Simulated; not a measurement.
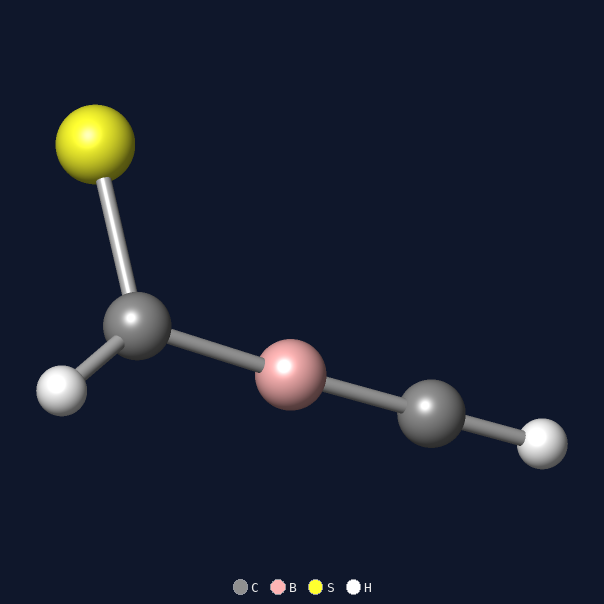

A ball-and-stick model of a molecule. Every bond is drawn as one stick, whatever its order.

Charge 0, doublet. The geometry was computed by an optimisation with PBE0-D4/def2-TZVP. No frequency run is at hand to confirm it as a minimum.

> Which formula does it have?

C2H2BS, 6 atoms: 2 carbon, 2 hydrogen, 1 boron and 1 sulfur.

> How many bonds of each kind are drawn?

2 C–B, 2 C–H, 1 C–S. Sticks follow a distance rule.

> Give the symmetry (Schoenflies symbol).

Cs.

> How many atoms are distinct by symmetry?

6: 1 C, 1 B, 1 C, 1 S, 1 H, 1 H.

The PBE0-D4/def2-TZVP run behind this (6 atoms in its input) needed 1.8 min of wall time on 2 threads of Arm Neoverse V1. The host was shared with other jobs. The program was a development build.
